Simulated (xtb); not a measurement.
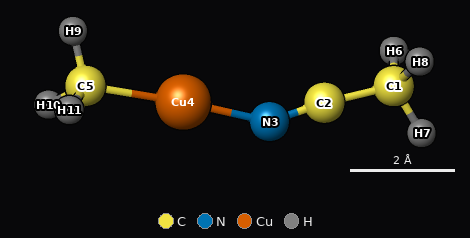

Figure 1. The structure (ball-and-stick view, seen at a tilt; atoms are numbered from 1 in the order of the input). Sticks mark near contacts. Bond lengths as drawn: Cu–N 1.77 Å, C–C 1.43 Å, C–Cu 1.98 Å, C–H 1.09 to 1.10 Å and C–N 1.16 Å.

# Frequency calculation, with input and output: C3H6CuN

C3H6CuN, SMILES CC#[N+][Cu-][CH3], computed with GFN2-xTB (xtb 6.7.1).

The geometry was optimised with GFN2-xTB.

Input file (geom.xyz):
```
11
C3H6CuN
C     -1.80061500    -2.34487200     0.51951200
C     -1.02054700    -1.26892400    -0.00314400
N     -0.42474900    -0.42275200    -0.52463100
Cu     0.68969200     0.94264000    -0.41100500
C      1.93167000     2.48232400    -0.39405500
H     -1.17612900    -2.98239200     1.14615300
H     -2.21087300    -2.93815300    -0.29909000
H     -2.61967000    -1.94720900     1.11960800
H      2.22349600     2.78902300     0.61747800
H      2.87738200     2.30054800    -0.91468000
H      1.53035500     3.38975600    -0.85614600
```

File detailed.inp:
```
$hess
   sccacc=0.05
$end
```

Machine: 1 thread of Intel Xeon @ 2.50GHz (Skylake/Cascade Lake), 189 GiB of memory available, shared host.

Run as:
```bash
xtb geom.xyz --hess --input detailed.inp --gfn 2 -P 1 | tee out.txt
```

Log:
```
* xtb version 6.7.1
   ID    Z sym.   atoms
    1    6 C      1, 2, 5
    2    7 N      3
    3   29 Cu     4
    4    1 H      6-11

           -------------------------------------------------
          |                Calculation Setup                |
           -------------------------------------------------

          program call               : xtb geom.xyz --hess --input detailed.inp --gfn 2 -P 1
          coordinate file            : geom.xyz
          omp threads                :                     1

           -------------------------------------------------
          |                 G F N 2 - x T B                 |
           -------------------------------------------------

      * Hamiltonian:
        H0-scaling (s, p, d)           1.850000    2.230000    2.230000
        zeta-weighting                 0.500000
      * Dispersion:
        s8                             2.700000
        a1                             0.520000
        a2                             5.000000
        s9                             5.000000
      * Repulsion:
        kExp                           1.500000    1.000000
        rExp                           1.000000
      * Coulomb:
        alpha                          2.000000
        third order                    shell-resolved
        anisotropic                    true
        a3                             3.000000
        a5                             4.000000
        cn-shift                       1.200000
        cn-exp                         4.000000
        max-rad                        5.000000

          ...................................................
          :                      SETUP                      :
          :.................................................:
          :  # basis functions                  32          :
          :  # atomic orbitals                  31          :
          :  # shells                           17          :
          :  # electrons                        34          :
          :  max. iterations                   250          :
          :  Hamiltonian                  GFN2-xTB          :
          :  restarted?                      false          :
          :  GBSA solvation                  false          :
          :  PC potential                    false          :
          :  electronic temp.          300.0000000     K    :
          :  accuracy                    1.0000000          :
          :  -> integral cutoff          0.2500000E+02      :
          :  -> integral neglect         0.1000000E-07      :
          :  -> SCF convergence          0.1000000E-05 Eh   :
          :  -> wf. convergence          0.1000000E-03 e    :
          :  Broyden damping             0.4000000          :
          :  net charge                          0          :
          :  unpaired electrons                  0          :
          ...................................................

 iter      E             dE          RMSdq      gap      omega  full diag
   1    -16.4022862 -0.164023E+02  0.569E+00    6.34       0.0  T
   2    -16.4609911 -0.587049E-01  0.336E+00    2.90       1.0  T
   3    -16.4573267  0.366438E-02  0.186E+00    1.86       1.0  T
   4    -16.4683326 -0.110058E-01  0.120E+00    1.64       1.0  T
   5    -16.4704645 -0.213196E-02  0.946E-01    2.10       1.0  T
   6    -16.4693374  0.112713E-02  0.818E-01    1.55       1.0  T
   7    -16.4732303 -0.389292E-02  0.148E-01    1.91       1.0  T
   8    -16.4733106 -0.802847E-04  0.791E-02    1.83       1.0  T
   9    -16.4733268 -0.162441E-04  0.360E-02    1.84       1.0  T
  10    -16.4733383 -0.114881E-04  0.114E-02    1.85       2.7  T
  11    -16.4733387 -0.384334E-06  0.304E-03    1.85       9.9  T
  12    -16.4733387 -0.466895E-07  0.117E-03    1.85      25.8  T
  13    -16.4733388 -0.908754E-08  0.198E-04    1.85     152.4  T
  14    -16.4733388 -0.712568E-10  0.108E-04    1.85     279.9  T

   *** convergence criteria satisfied after 14 iterations ***

         #    Occupation            Energy/Eh            Energy/eV
      -------------------------------------------------------------
         1        2.0000           -0.6965592             -18.9543
       ...           ...                  ...                  ...
        11        2.0000           -0.4011086             -10.9147
        12        2.0000           -0.3661818              -9.9643
        13        2.0000           -0.3476501              -9.4600
        14        2.0000           -0.3472049              -9.4479
        15        2.0000           -0.3276516              -8.9159
        16        2.0000           -0.3276109              -8.9147
        17        2.0000           -0.3214596              -8.7474 (HOMO)
        18                         -0.2533483              -6.8940 (LUMO)
        19                         -0.2519596              -6.8562
        20                         -0.0197249              -0.5367
        21                         -0.0109983              -0.2993
        22                          0.0587068               1.5975
       ...                                ...                  ...
        31                          1.1248835              30.6096
      -------------------------------------------------------------
                  HL-Gap            0.0681113 Eh            1.8534 eV
             Fermi-level           -0.2874039 Eh           -7.8207 eV

 SCC (total)                   0 d,  0 h,  0 min,  0.011 sec
 SCC setup                      ...        0 min,  0.000 sec (  1.086%)
 Dispersion                     ...        0 min,  0.000 sec (  0.605%)
 classical contributions        ...        0 min,  0.000 sec (  0.218%)
 integral evaluation            ...        0 min,  0.001 sec ( 10.647%)
 iterations                     ...        0 min,  0.007 sec ( 63.909%)
 molecular gradient             ...        0 min,  0.002 sec ( 21.988%)
 printout                       ...        0 min,  0.000 sec (  1.373%)

         :::::::::::::::::::::::::::::::::::::::::::::::::::::
         ::                     SUMMARY                     ::
         :::::::::::::::::::::::::::::::::::::::::::::::::::::
         :: total energy             -16.245931394510 Eh    ::
         :: gradient norm              0.000072848808 Eh/a0 ::
         :: HOMO-LUMO gap              1.853402512753 eV    ::
         ::.................................................::
         :: SCC energy               -16.473360723181 Eh    ::
         :: -> isotropic ES            0.017638338068 Eh    ::
         :: -> anisotropic ES          0.003691331809 Eh    ::
         :: -> anisotropic XC         -0.001016575704 Eh    ::
         :: -> dispersion             -0.004739903337 Eh    ::
         :: repulsion energy           0.227429328671 Eh    ::
         :: add. restraining           0.000000000000 Eh    ::
         :: total charge               0.000000000000 e     ::
         :::::::::::::::::::::::::::::::::::::::::::::::::::::

           -------------------------------------------------
          |                Numerical Hessian                |
           -------------------------------------------------
step length          :   0.00500
SCC accuracy         :   0.05000
Hessian scale factor :   1.00000
frozen atoms in %    :   0.00000    0
RMS gradient         :   0.00008
estimated CPU  time      0.01 min

writing file <hessian>.

 projected vibrational frequencies (cm⁻¹)
eigval :       -0.00    -0.00    -0.00    -0.00     0.00     0.00
eigval :       -5.21    12.02    46.89   109.63   132.80   276.03
eigval :      305.09   330.50   513.56   641.66   649.74   991.77
eigval :      993.80  1012.94  1367.09  1399.80  1409.57  1411.09
eigval :     1553.90  1558.44  2291.69  2941.07  2956.62  2979.84
eigval :     2993.63  3001.46  3006.63
           -------------------------------------------------
          |                Property Printout                |
           -------------------------------------------------

    * Orbital Energies and Occupations

         #    Occupation            Energy/Eh            Energy/eV
      -------------------------------------------------------------
         1        2.0000           -0.6965582             -18.9543
       ...           ...                  ...                  ...
         5        2.0000           -0.5602363             -15.2448
         6        2.0000           -0.5377137             -14.6319
         7        2.0000           -0.5077370             -13.8162
         8        2.0000           -0.5064396             -13.7809
         9        2.0000           -0.5052163             -13.7476
        10        2.0000           -0.4017502             -10.9322
        11        2.0000           -0.4011098             -10.9148
        12        2.0000           -0.3661832              -9.9644
        13        2.0000           -0.3476509              -9.4601
        14        2.0000           -0.3472057              -9.4479
        15        2.0000           -0.3276520              -8.9159
        16        2.0000           -0.3276113              -8.9148
        17        2.0000           -0.3214602              -8.7474 (HOMO)
        18                         -0.2533471              -6.8939 (LUMO)
        19                         -0.2519585              -6.8561
        20                         -0.0197254              -0.5368
        21                         -0.0109988              -0.2993
        22                          0.0587075               1.5975
        23                          0.1213843               3.3030
        24                          0.1661659               4.5216
        25                          0.1797196               4.8904
        26                          0.1799635               4.8971
        27                          0.2596785               7.0662
        28                          0.2620230               7.1300
       ...                                ...                  ...
        31                          1.1248848              30.6097
      -------------------------------------------------------------
                  HL-Gap            0.0681131 Eh            1.8535 eV
             Fermi-level           -0.2874036 Eh           -7.8207 eV

     #   Z          covCN         q      C6AA      α(0)
     1   6 C        3.753    -0.104    22.541     6.770
     2   6 C        1.904     0.112    28.336     8.597
     3   7 N        1.727    -0.087    23.607     7.188
     4  29 Cu       1.676     0.004   149.354    27.828
     5   6 C        3.617    -0.205    25.115     7.229
     6   1 H        0.924     0.095     1.831     2.116
     7   1 H        0.924     0.095     1.835     2.118
     8   1 H        0.924     0.095     1.829     2.115
     9   1 H        0.924    -0.003     3.111     2.758
    10   1 H        0.924    -0.001     3.084     2.746
    11   1 H        0.924    -0.001     3.082     2.745

 Mol. C6AA /au·bohr⁶  :       1679.404623
 Mol. C8AA /au·bohr⁸  :      59234.743427
 Mol. α(0) /au        :         72.211185

Wiberg/Mayer (AO) data.
largest (>0.10) Wiberg bond orders for each atom

 ---------------------------------------------------------------------------
     #   Z sym  total        # sym  WBO       # sym  WBO       # sym  WBO
 ---------------------------------------------------------------------------
     1   6 C    3.988 --     2 C    1.097     6 H    0.944     8 H    0.943
                             7 H    0.942
     2   6 C    3.951 --     3 N    2.541     1 C    1.097     4 Cu   0.276
     3   7 N    3.523 --     2 C    2.541     4 Cu   0.825
     4  29 Cu   2.131 --     5 C    0.942     3 N    0.825     2 C    0.276
     5   6 C    3.918 --    11 H    0.984    10 H    0.984     9 H    0.979
                             4 Cu   0.942
     6   1 H    0.991 --     1 C    0.944
     7   1 H    0.991 --     1 C    0.942
     8   1 H    0.991 --     1 C    0.943
     9   1 H    1.000 --     5 C    0.979
    10   1 H    0.999 --     5 C    0.984
    11   1 H    0.999 --     5 C    0.984
 ---------------------------------------------------------------------------
Refinement of some symmetry elements was terminated before convergence was reached.
Some symmetry elements may remain unidentified.
Molecule has no symmetry elements
It seems to be the C1 point group

Topologies differ in total number of bonds
Writing topology from bond orders to xtbtopo.mol

molecular dipole:
                 x           y           z       tot (Debye)
 q only:       -1.639      -2.137       0.488
   full:       -1.954      -2.570       0.702       8.397
molecular quadrupole (traceless):
                xx          xy          yy          xz          yz          zz
 q only:       -0.071       0.589       0.426      -0.591      -0.755      -0.355
  q+dip:        0.113       1.938       1.234      -0.684      -0.852      -1.346
   full:        0.049      -0.544      -0.092      -0.317      -0.297       0.044

           -------------------------------------------------
          |               Frequency Printout                |
           -------------------------------------------------
 projected vibrational frequencies (cm⁻¹)
eigval :       -0.00    -0.00    -0.00    -0.00     0.00     0.00
eigval :       -5.21    12.02    46.89   109.63   132.80   276.03
eigval :      305.09   330.50   513.56   641.66   649.74   991.77
eigval :      993.80  1012.94  1367.09  1399.80  1409.57  1411.09
eigval :     1553.90  1558.44  2291.69  2941.07  2956.62  2979.84
eigval :     2993.63  3001.46  3006.63
 reduced masses (amu)
   1: 25.92   2: 38.98   3:  9.60   4: 37.79   5: 27.74   6: 12.72   7:  2.20   8:  5.76
   9: 13.95  10: 28.87  11: 28.04  12: 14.34  13: 10.13  14: 11.73  15: 28.94  16:  3.38
  17:  3.58  18:  4.33  19:  4.36  20: 10.79  21:  3.65  22:  2.80  23:  1.53  24:  1.52
  25:  1.65  26:  1.64  27: 12.74  28:  1.85  29:  1.90  30:  1.36  31:  1.86  32:  1.95
  33:  1.34
 IR intensities (km·mol⁻¹)
   1:  3.44   2:  1.18   3:  3.53   4:  1.01   5:  1.61   6:  4.99   7:  0.41   8:  0.96
   9:  2.49  10: 15.71  11: 14.93  12: 13.06  13:  5.53  14:  3.64  15:  8.90  16:129.75
  17:123.17  18: 18.07  19: 17.57  20:118.48  21: 24.96  22: 26.81  23: 15.03  24: 13.68
  25:  0.59  26:  2.02  27: 93.42  28: 75.95  29: 78.69  30: 30.56  31:  2.85  32:  0.66
  33:  0.48
 Raman intensities (Ä⁴*amu⁻¹)
   1:  0.00   2:  0.00   3:  0.00   4:  0.00   5:  0.00   6:  0.00   7:  0.00   8:  0.00
   9:  0.00  10:  0.00  11:  0.00  12:  0.00  13:  0.00  14:  0.00  15:  0.00  16:  0.00
  17:  0.00  18:  0.00  19:  0.00  20:  0.00  21:  0.00  22:  0.00  23:  0.00  24:  0.00
  25:  0.00  26:  0.00  27:  0.00  28:  0.00  29:  0.00  30:  0.00  31:  0.00  32:  0.00
  33:  0.00
 output can be read by thermo (or use thermo option).
 writing <g98.out> molden fake output.
 recommended (thermochemical) frequency scaling factor: 1.0
           -------------------------------------------------
          |             Thermodynamic Functions             |
           -------------------------------------------------

c1  symmetry found (for desy threshold:  0.10E+00) used in thermo
 inverting freq            1   5.2062169542571173

          ...................................................
          :                      SETUP                      :
          :.................................................:
          :  # frequencies                          27      :
          :  # imaginary freq.                       0      :
          :  linear?                             false      :
          :  only rotor calc.                    false      :
          :  symmetry                               c1      :
          :  rotational number                       1      :
          :  scaling factor                  1.0000000      :
          :  rotor cutoff                   50.0000000 cm⁻¹ :
          :  imag. cutoff                  -20.0000000 cm⁻¹ :
          :.................................................:

    mode    ω/cm⁻¹     T·S(HO)/kcal·mol⁻¹    T·S(FR)/kcal·mol⁻¹   T·S(vib)
   ------------------------------------------------------------------------
       1      5.21    -2.77518 (  0.01%)    -1.72328 ( 99.99%)    -1.72340
       2     12.02    -2.27926 (  0.33%)    -1.47722 ( 99.67%)    -1.47989
       3     46.89    -1.47412 ( 43.62%)    -1.07516 ( 56.38%)    -1.24920
       4    109.63    -0.97658 ( 95.85%)    -0.82381 (  4.15%)    -0.97024
       5    132.80    -0.86614 ( 98.03%)    -0.76703 (  1.97%)    -0.86418
       6    276.03    -0.46455 ( 99.89%)    -0.55036 (  0.11%)    -0.46465
   ------------------------------------------------------------------------

   temp. (K)  partition function   enthalpy   heat capacity  entropy
                                   cal/mol     cal/K/mol   cal/K/mol   J/K/mol
 298.15  VIB  0.495E+05             3743.415     16.997     27.046
         ROT  0.105E+06              888.752      2.981     25.964
         INT  0.521E+10             4632.167     19.978     53.010
         TR   0.127E+28             1481.254      4.968     40.234
         TOT                        6113.4211    24.9463    93.2440   390.1329

       T/K    H(0)-H(T)+PV         H(T)/Eh          T*S/Eh         G(T)/Eh
   ------------------------------------------------------------------------
    298.15    0.974236E-02    0.892333E-01    0.443032E-01    0.449301E-01
   ------------------------------------------------------------------------

         :::::::::::::::::::::::::::::::::::::::::::::::::::::
         ::                  THERMODYNAMIC                  ::
         :::::::::::::::::::::::::::::::::::::::::::::::::::::
         :: total free energy         -16.201001324097 Eh   ::
         ::.................................................::
         :: total energy              -16.245931394552 Eh   ::
         :: zero point energy           0.079490948989 Eh   ::
         :: G(RRHO) w/o ZPVE           -0.034560878534 Eh   ::
         :: G(RRHO) contrib.            0.044930070455 Eh   ::
         :::::::::::::::::::::::::::::::::::::::::::::::::::::
imag cut-off (cm-1) :    5.00
 found            1  significant imaginary frequency
 writing imag mode distorted coords to xtbhess.xyz
 for further optimization.

           -------------------------------------------------
          | TOTAL ENERGY              -16.245931394552 Eh   |
          | TOTAL ENTHALPY            -16.156698088943 Eh   |
          | TOTAL FREE ENERGY         -16.201001324097 Eh   |
          | GRADIENT NORM               0.000075035824 Eh/α |
          | HOMO-LUMO GAP               1.853451120578 eV   |
           -------------------------------------------------

------------------------------------------------------------------------
------------------------------------------------------------------------
 total:
 *  cpu-time:     0 d,  0 h,  0 min,  0.732 sec
 * ratio c/w:     0.993 speedup
 SCF:
 *  cpu-time:     0 d,  0 h,  0 min,  0.010 sec
 * ratio c/w:     0.952 speedup
 analytical hessian:
 *  cpu-time:     0 d,  0 h,  0 min,  0.699 sec
 * ratio c/w:     0.996 speedup
```

Standard error:
```
normal termination of xtb
```

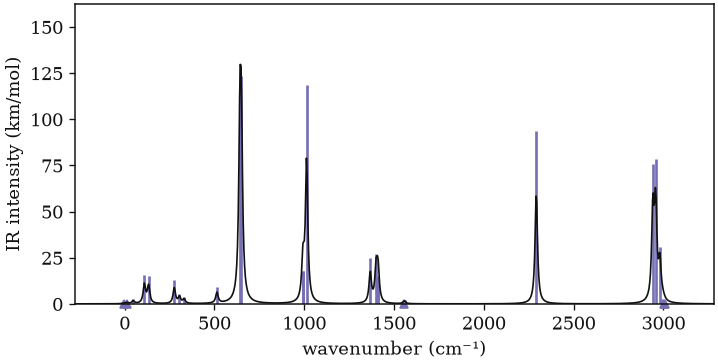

Figure 2. Harmonic infrared spectrum, unscaled: sticks (degenerate modes added up, dark ones marked on the axis) with a Lorentzian envelope of 16 cm⁻¹ full width, scaled to the tallest stick. 27 modes from 5i to 3007 cm⁻¹, none imaginary beyond the noise of the force constants (under 8i cm⁻¹). The strongest line is at 642 cm⁻¹ (130 km/mol).

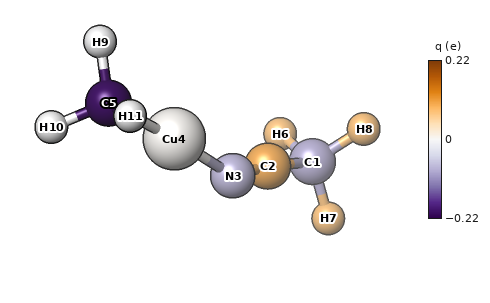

Figure 3. Mulliken charges, as the colour of each atom (ball-and-stick view, seen at a tilt; atoms are numbered from 1 in the order of the input). By element: C −0.20 to +0.11, N −0.09, Cu 0.00 and H 0.00 to +0.10 e.

Results in brief:

```csv
quantity,value
outcome,converged
electrons treated,34
total energy,−16.245931 hartree
dispersion energy,−0.004740 hartree
basis functions,32
HOMO,−8.75 eV
LUMO,−6.89 eV
zero-point energy,0.079491 hartree
dipole moment,8.40 D
"wavenumbers, lowest and highest",5i and 3007 cm⁻¹
wall time,0.78 s
peak memory,0.071 GiB
```

Notes:

Settings chosen away from the usual ones: method = gfn2-xtb; task = frequencies; x = {"hess_scc_accuracy": 0.05}; geo = {"prev": "A"}.
